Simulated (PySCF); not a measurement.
C4H14O2Si2

Input

```
{"job": {"kind": "nmr", "xc": "PBE0", "basis": "pcSseg-1"}, "charge": 0, "multiplicity": 1}
C      1.976134     1.346936     1.552193
O      1.071399     0.445367     0.976879
C      1.696737    -0.545924     0.182555
Si     0.287328    -1.531743    -0.654119
C     -0.780502    -2.363248     0.674106
O     -0.596249    -0.492995    -1.530555
Si    -1.270926     0.992825    -1.622429
C     -2.152414     1.411676     0.000408
H      1.392865     2.067226     2.124052
H      2.552883     1.875247     0.781666
H      2.679298     0.833447     2.221529
H      2.348374    -1.171288     0.807807
H      2.340430    -0.067203    -0.568133
H      0.831569    -2.454626    -1.654385
H     -0.275384    -3.216801     1.116243
H     -1.014440    -1.665550     1.473962
H     -1.718599    -2.714494     0.254769
H     -2.188845     0.836794    -2.752710
H     -0.202416     1.953571    -1.911728
H     -2.972336     0.724767     0.195380
H     -1.454956     1.337474     0.830559
H     -2.560361     2.417927    -0.009196
```

Launched as:

```sh
OMP_NUM_THREADS=1 python probes_run.py task.json out
```

Geometry: GFN2-xTB.

Method: PBE0/pcSseg-1, SCF density, gas phase, non-relativistic (PySCF 2.14.0).

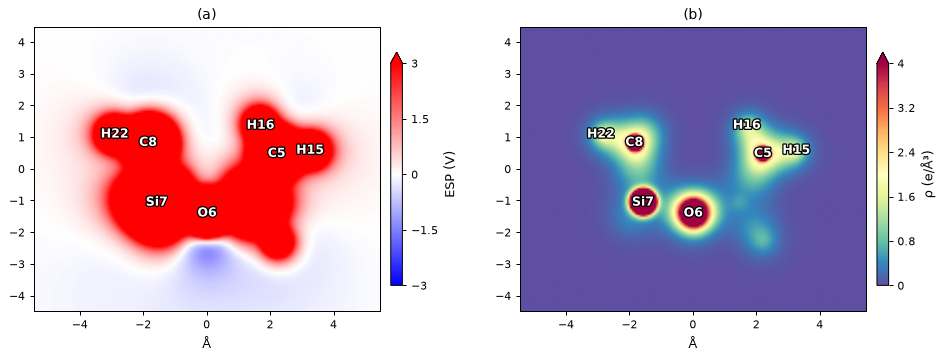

Figure 1. (a) electrostatic potential; (b) total electron density on the plane of atoms O6, Si7 and C8.

> Describe what can be read from this map.

- The section cuts through C, O, Si and H sites.
- Si–O (1.63 Å): ρ is about 1.1 e/Å³ halfway.
- C–Si (1.89 Å): the density is about 0.94 e/Å³ at the midpoint.
- C–H (1.09 Å): ρ at the midpoint is about 1.9 e/Å³.
- In this plane, outside the dense part of the molecule, the potential is most negative (−1.3 V) near O6.

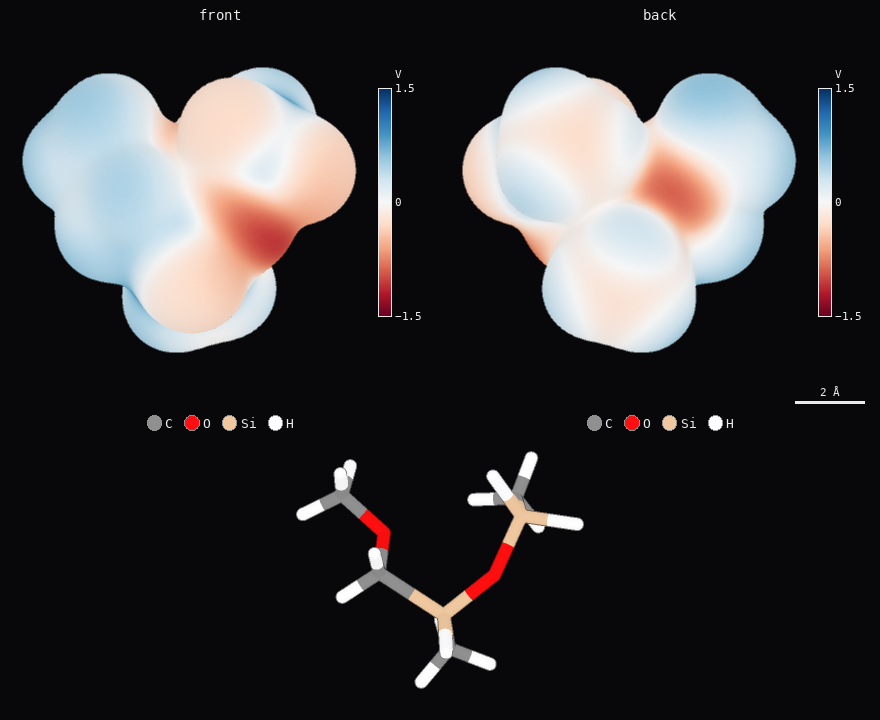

Figure 2. The electrostatic potential painted on the density surface at 0.001 e/bohr³, seen from the front and from behind; red is negative and blue positive. The bare structure is drawn below in the same view.

> Describe the electrostatic potential map.

The most negative region (about −1.0 V) lies over O6, the most positive (about +0.8 V) over Si4 and Si7. O6 is a likely acceptor of a hydrogen bond.

Time and hardware: the PBE0/pcSseg-1 NMR shielding run behind this (22 atoms in its input) took 2.2 min (wall time) on one thread of Intel Xeon at 2.5 GHz, with a peak memory of 1.1 GiB. The host was shared with other jobs.
